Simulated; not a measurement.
Single-point calculation of Mn₃C

Mn₃C (Pm-3m, 4 atoms in the cell), computed with DFT PBE, scalar-relativistic, plane waves, PAW, spin-polarised.

The structure was made by swapping elements on the sites of another compound; it need not be a known phase. It belongs to a series of runs on one base structure; here: Cu3Au (L1_2) type (Pm-3m, No. 221). Figures and captions count atoms from 1; the log counts them from 0 in places.

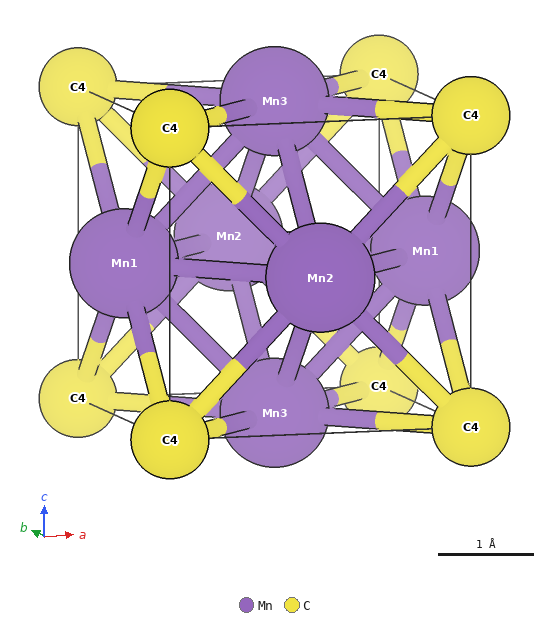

**Figure 1.** The structure as given in the input (ball-and-stick view of the cell of the calculation, seen slightly off an axis; atoms are numbered from 1 in the order of the input). Near neighbours in the crystal (not all of them lie inside the picture): Mn has 4 C at 2.34 Å and 8 Mn at 2.34 Å; C has 12 Mn at 2.34 Å.

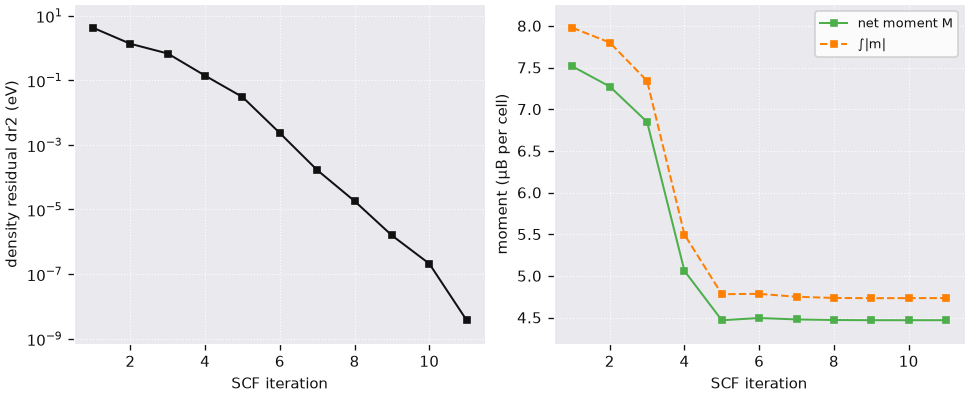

**Figure 2.** Convergence of the self-consistent field: density residual dr2 and magnetic moment against the SCF iteration. The residual falls at every step. The net moment goes from 7.5 to 4.5 μB per cell.

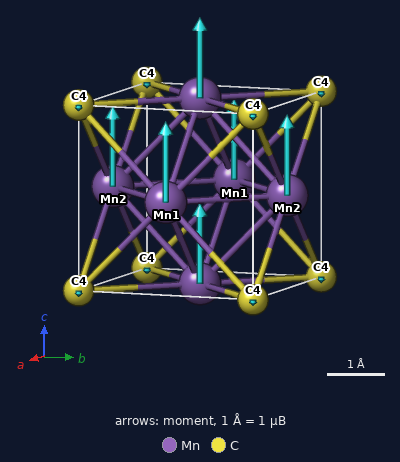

**Figure 3.** Magnetic moments of the sites as teal arrows (ball-and-stick view of the cell of the calculation, seen slightly off an axis; atoms are numbered from 1 in the order of the input); small moments hardly show. The run is collinear, so the axis drawn is arbitrary. Site moments: all 3 Mn atoms (1.46 μB); C4 (−0.12 μB). They are counted near the atoms and needn't add up to the moment of the cell.

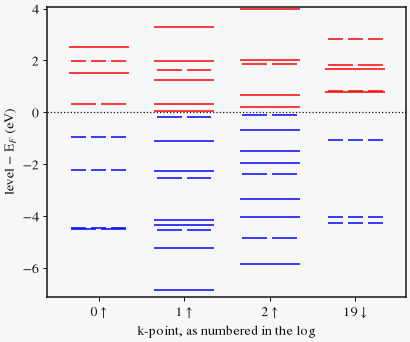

**Figure 4.** Kohn–Sham levels near the Fermi level (dotted) at the few k-points that the log prints; levels within 0.02 eV of each other stand side by side. The system is metallic on the full mesh.

The input and output of the run follow.

### Input file
```yaml
crystal:
  lattice:
    - [3.3125528807, 0.0, 0.0]
    - [0.0, 3.3125528807, 0.0]
    - [0.0, 0.0, 3.3125528807]
  atoms:
    - { symbol: Mn, position: [0.0, 0.5, 0.5], spin: 4.0 }
    - { symbol: Mn, position: [0.5, 0.0, 0.5], spin: 4.0 }
    - { symbol: Mn, position: [0.5, 0.5, 0.0], spin: 4.0 }
    - { symbol: C, position: [0.0, 0.0, 0.0] }
basis:
  ecutwfc: 420
kpoints:
  mp_grid: { grid: [6, 6, 6] }
hamiltonian:
  xc: pbe
scf:
  occupations: { method: gaussian, width: 0.1 }
  lower_state_search: "off"
output:
  forces: true
  stress: true
  eigenvalues: true
  populations: true
magnetization:
  spin_polarized: true
```

Launched with:
```bash
dft run input.yaml --threads 1 --pin off --max-ram 2560MiB --backend cpu --events-out ev --progress --plain --runs-dir out
```

### Output
```
Engine: dft, aarch64-unknown-linux-gnu
Pseudopotentials: kind: paw
Pseudopotential: Mn, paw, valence charge 15, recommended cutoff 420 eV (normal), Mn.paw
Pseudopotential: C, paw, valence charge 4, recommended cutoff 420 eV (normal), C.paw
Functional definition: PBE
  parameter kappa = 0.804
  parameter beta = 0.06672455060314922
  exchange = pbe_x(kappa = kappa, mu = beta*pi^2/3)
  correlation = pbe_c(beta = beta)
Crystal: 4 atoms, lattice volume = 36.349 Å³
Basis set: ecut = 420 eV, 739 PW (Γ), exchange–correlation on 48×48×48 points (8 copies of the dense FFT grid, shifted against one another)
Bands: 37, of which v1, the nominal top of the filled ones, is band 25 counted from 1 (24 counted from 0)
Symmetry: 48 space group operations
Space group: Pm-3m (ITA 221), of the structure as read, at distance tolerance 3.3e-5 Å
Magnetic group: BNS 221.92 (UNI 1594), of the structure as read, at distance tolerance 3.3e-5 Å
k-points: 20 of 216
Non-local potential: Mn, projectors of the file, l = 0: 3, l = 1: 2, l = 2: 3, l = 3: 1
Non-local potential: C, projectors of the file, l = 0: 2, l = 1: 2, l = 2: 1
PAW form: soft (Blöchl's): semilocal exchange-correlation on the pseudo side does not see the compensation charge
PAW one-centre angular grid: Mn, 590 points (default); XC on 64 Gauss nodes
PAW one-centre angular grid: C, 110 points (default); XC on 64 Gauss nodes
Initial density: superposition of atomic densities (chi_scale 0.1, normalization cell, long waves kept (reshape's long-wave potential 0.00 eV rms))
Starting moments: Σ|m| = 12 μB on 3 of 4 sites
Initial wavefunctions: pseudopotential atomic-orbital guess
Functional: x = pbe(κ = 0.804, μ = 0.2195149727645171), c = pbe(β = 0.06672455060314922)
SCF iter   1: F=—  HF=-11942.888130 eV  |F-HF|=—  |Δ(HF+E_count)|=         —  Δρ=1.49e-1 (↑1.04e-1 ↓1.49e-1)  dr2=4.23e0  dr2_m=4.86e0  M=7.515 μB ∫|m|=7.978 μB  β_m=0.30  ethr=3.10e-3  ⟨swp⟩=5.3  Hψ=4915  notcnv=0  defer=4
preconditioner: auto → Kerker (q_TF=auto, 2.868 Å⁻¹)  [metal: Δε(μ)=0.008 eV  Ē_g=9.560 eV  σ=0.100 eV  W_gap=0.05  n_scr=18 (ndim 8)  ℏωp=30.8 eV  f_vac=0.000  D(μ)=5.22/eV (n_scr^D=80)]
spin=Collinear: Kerker preconditioning applied to the charge; magnetization (m = ρ↑ − ρ↓) channel mixes plain (no charge-response kernel on spin).
SCF iter   2: F=—  HF=-11942.486973 eV  |F-HF|=—  |Δ(HF+E_count)|=   4.01e-1  Δρ=1.37e-1 (↑1.27e-1 ↓1.37e-1)  dr2=1.35e0  dr2_m=5.66e0  M=7.273 μB ∫|m|=7.801 μB  β_m=0.30  ethr=3.10e-3  ⟨swp⟩=2.2  Hψ=2175  notcnv=0  defer=127
Mixer restart at iter 2: flushing history
spin-set hold released at iteration 2 (the charge has settled, or the pull on large starting moments outlasts its swing): the magnetisation degrees of freedom join the quasi-Newton model from the next iteration; the mixer history was flushed
SCF iter   3: F=—  HF=-11943.037281 eV  |F-HF|=—  |Δ(HF+E_count)|=   5.50e-1  Δρ=1.09e-1 (↑1.08e-1 ↓1.09e-1)  dr2=6.75e-1  dr2_m=3.84e0  M=6.848 μB ∫|m|=7.340 μB  β_m=0.50  ethr=2.76e-3  ⟨swp⟩=2.1  Hψ=1564  notcnv=0  defer=127
SCF iter   4: F=—  HF=-11944.410404 eV  |F-HF|=—  |Δ(HF+E_count)|=    1.37e0  Δρ=4.90e-2 (↑3.36e-2 ↓4.90e-2)  dr2=1.39e-1  dr2_m=5.48e-1  M=5.060 μB ∫|m|=5.496 μB  β_m=0.63  ethr=1.38e-3  ⟨swp⟩=3.0  Hψ=2771  notcnv=0  defer=135
SCF iter   5: F=—  HF=-11944.544730 eV  |F-HF|=—  |Δ(HF+E_count)|=   1.34e-1  Δρ=9.60e-3 (↑9.60e-3 ↓7.28e-3)  dr2=3.04e-2  dr2_m=1.54e-2  M=4.468 μB ∫|m|=4.781 μB  β_m=0.78  ethr=2.85e-4  ⟨swp⟩=2.7  Hψ=2436  notcnv=0  defer=142
SCF iter   6: F=—  HF=-11944.560452 eV  |F-HF|=—  |Δ(HF+E_count)|=   1.57e-2  Δρ=3.93e-3 (↑2.58e-3 ↓3.93e-3)  dr2=2.32e-3  dr2_m=3.01e-3  M=4.495 μB ∫|m|=4.785 μB  β_m=0.86  ethr=6.21e-5  ⟨swp⟩=2.3  Hψ=2534  notcnv=0  defer=149
SCF iter   7: F=—  HF=-11944.561874 eV  |F-HF|=—  |Δ(HF+E_count)|=   1.42e-3  Δρ=9.79e-4 (↑8.48e-4 ↓9.79e-4)  dr2=1.66e-4  dr2_m=2.31e-4  M=4.478 μB ∫|m|=4.750 μB  β_m=0.91  ethr=4.73e-6  ⟨swp⟩=2.1  Hψ=1927  notcnv=0  defer=149
SCF iter   8: F=—  HF=-11944.562005 eV  |F-HF|=—  |Δ(HF+E_count)|=   1.31e-4  Δρ=2.05e-4 (↑2.05e-4 ↓1.24e-4)  dr2=1.82e-5  dr2_m=4.37e-6  M=4.471 μB ∫|m|=4.736 μB  β_m=0.96  ethr=3.40e-7  ⟨swp⟩=2.0  Hψ=2212  notcnv=0  defer=149
SCF iter   9: F=—  HF=-11944.562006 eV  |F-HF|=—  |Δ(HF+E_count)|=   1.26e-6  Δρ=7.63e-5 (↑7.63e-5 ↓6.67e-5)  dr2=1.57e-6  dr2_m=1.18e-6  M=4.469 μB ∫|m|=4.733 μB  β_m=0.89  ethr=3.72e-8  ⟨swp⟩=2.1  Hψ=1953  notcnv=0  defer=149
SCF iter  10: F=—  HF=-11944.562006 eV  |F-HF|=—  |Δ(HF+E_count)|=   1.27e-7  Δρ=1.72e-5 (↑1.28e-5 ↓1.72e-5)  dr2=2.10e-7  dr2_m=1.15e-8  M=4.469 μB ∫|m|=4.734 μB  β_m=0.94  ethr=3.20e-9  ⟨swp⟩=2.1  Hψ=1917  notcnv=0  defer=149
SCF iter  11: F=-11944.562006 eV  HF=-11944.562006 eV  |F-HF|=3.12e-9  |Δ(HF+E_count)|=   4.61e-8  Δρ=7.80e-6 (↑7.80e-6 ↓6.98e-6)  dr2=3.72e-9  dr2_m=1.54e-8  M=4.469 μB ∫|m|=4.734 μB  ethr=2.04e-10  ⟨swp⟩=9.6  Hψ=6746  notcnv=0
SCF 1 converged in 11 iterations: F = -11944.562006 eV  dr2 = 3.72e-9
  greatest PAW one-centre occupation: 1.001 electrons in one spin orbital (limit 2), on the Mn atom at site 1 (counted from 0), in its partial waves of l = 1
SCF converged after 11 iterations
Magnetization: 4.4694 μB (26.7347 up, 22.2653 down)
Absolute magnetization: 4.7349 μB (∫|ρ↑−ρ↓|, with the PAW one-centre terms)
Spin contamination: 0.0526 ħ² per cell (⟨S²⟩ above its minimum at these occupations)
Per-site moments (μB) at R_I (Å): [(1.4571846703638531, 0.9662105495550762), (1.4571846703638525, 0.9662105495550762), (1.457184670363854, 0.9662105495550762), (-0.1158688717164964, 0.9662105495550762)]
Free energy (F): -11944.562006 eV
Harris-Foulkes:  -11944.562006 eV  (|F-HF|=3.12e-9)
Internal energy: -11944.541807 eV  (E = F + TS)
E sigma→0 (E₀):  -11944.551906 eV
Entropy (-TS):   -0.020199 eV (-5.050 meV/atom)
Fermi energy:    20.850724 eV
--- Per-component energies (eV) ---
  E_band       = -408.916395
  E_kinetic    = 1019.746997
  E_local      = -5016.063155  (includes V_loc(G=0)·N_el)
  E_nonlocal   = 749.601660
  E_hartree    = 2121.828445
  E_xc         = -395.262879
  E_vxc        = -504.685152  (∫ρ·V_xc dr)
  E_paw        = -3998.049125  (= ΣΔE_a)
  E_vpaw       = -901.173165  (= ΣTr[D̂ρ^β])
  E_aug_tail   = -0.000026  (compensation charges beyond the density's cutoff)
  E_ewald      = -6426.343723
  E_smearing   = -0.020199  (= −TS)
  E_closure    = 0.000000  (closes the sum)
  Σ components = -11944.562006   (vs F -11944.562006, Δ=0.00e0)
--- Forces (eV/Å), atoms counted from 1 ---
  atom   1  Mn     0.00000000    -0.00000000     0.00000000
  atom   2  Mn     0.00000000    -0.00000000     0.00000000
  atom   3  Mn     0.00000000    -0.00000000    -0.00000000
  atom   4  C     -0.00000000     0.00000000    -0.00000000
  max |Σ_I F_I| component: 2.28e-28 eV/Å
--- Stress (GPa, compression-positive) ---
       17.904607      -0.000000       0.000000
        0.000000      17.904607       0.000000
       -0.000000       0.000000      17.904607
  P = ⅓ Tr σ = 17.9046 GPa (179.046 kbar)
--- Band table (eV; the first three rows and the last of 40) ---
  k-point 0 ↑: bands = ["-59.3303", "-59.0330", "-59.0330", "-28.3829", "-28.3829", "-28.3829", "-27.8737", "-27.8737", "-27.8737", "-27.5257", "-27.5257", "-27.5257", "7.2360", "13.7248", "16.3536", "16.3536", "16.3987", "16.3987", "16.3987", "18.6297", "18.6297", "18.6297", "19.8990", "19.8990", "19.8990", "21.1822", "21.1822", "22.3597", "22.8472", "22.8472", "22.8472", "23.3826", "30.5241", "30.5241", "30.5241", "32.3437", "32.3437"]
  k-point 1 ↑: bands = ["-59.3127", "-59.0505", "-59.0327", "-28.3503", "-28.3503", "-28.3338", "-27.8852", "-27.8852", "-27.8785", "-27.5880", "-27.5483", "-27.5483", "7.5372", "13.9859", "15.6175", "16.3001", "16.3001", "16.5226", "16.6820", "18.3205", "18.3205", "18.5789", "19.7289", "20.6594", "20.6594", "20.9194", "21.1842", "22.1010", "22.4718", "22.4718", "22.8479", "24.1332", "28.9500", "30.7070", "30.7070", "32.1001", "33.8914"]
  k-point 2 ↑: bands = ["-59.2673", "-59.0956", "-59.0321", "-28.2711", "-28.2711", "-28.1977", "-27.9221", "-27.9221", "-27.8881", "-27.7506", "-27.5937", "-27.5937", "8.2953", "13.7285", "14.9910", "16.0149", "16.0149", "16.8176", "17.5106", "18.4765", "18.4765", "18.8798", "19.3423", "20.1839", "20.7322", "20.7322", "21.0655", "21.5241", "22.6965", "22.6965", "22.8493", "24.8400", "27.5578", "30.4845", "30.4845", "31.5753", "36.2625"]
  k-point 19 ↓: bands = ["-57.4461", "-57.4461", "-57.4461", "-27.1974", "-26.6469", "-26.6469", "-26.6469", "-26.0123", "-26.0123", "-25.8529", "-25.8529", "-25.8529", "9.2808", "16.5884", "16.5884", "16.5884", "16.8249", "16.8249", "16.8249", "19.7924", "19.7924", "19.7924", "21.6286", "21.6739", "21.6739", "21.6739", "22.5300", "22.6654", "22.6654", "23.6703", "23.6703", "23.6703", "30.5175", "30.5175", "30.5175", "32.8756", "32.8756"]
--- Löwdin populations: 4 sites ---
  site symbol       q [e]    m [muB]
     0     Mn     14.5702     1.5407
     1     Mn     14.5702     1.5407
     2     Mn     14.5702     1.5407
     3      C      4.9313    -0.1523
  spilling = 0.007310 (of n_electrons = 49.000000)
```

### File populations.tsv
```
# site	symbol	l	j	q_up	q_dn
# orbitals = lowdin
# n_electrons = 49.000000
# spilling = 0.007310
0	Mn	0_3S	-	0.998343	0.998376
0	Mn	0_4S	-	0.284342	0.284228
0	Mn	1_3P	-	2.996133	2.995127
0	Mn	2_3D	-	3.776636	2.236993
1	Mn	0_3S	-	0.998343	0.998376
1	Mn	0_4S	-	0.284342	0.284228
1	Mn	1_3P	-	2.996133	2.995127
1	Mn	2_3D	-	3.776636	2.236993
2	Mn	0_3S	-	0.998343	0.998376
2	Mn	0_4S	-	0.284342	0.284228
2	Mn	1_3P	-	2.996133	2.995127
2	Mn	2_3D	-	3.776636	2.236993
3	C	0_2S	-	0.760754	0.710431
3	C	1_2P	-	1.628709	1.831363
```

### Summary

- outcome: converged
- space group (tolerance 0.01 Å): Pm-3m (221)
- electrons treated: 49
- free energy: −11944.5620 eV
- Fermi energy: 20.851 eV
- gap on the k-point mesh: none (metallic)
- net moment of the cell: 4.47 μB
- integrated absolute moment: 4.73 μB
- pressure: 17.90 GPa
- largest force (length of the vector): under 0.001 eV/Å
- hardware: 1 thread of Arm Neoverse V1, 24 GiB of memory available, shared host
- wall time: 4.4 s
- peak memory: 0.31 GiB

The cell is under a pressure of 17.9 GPa at this level, so it is not at its equilibrium volume.
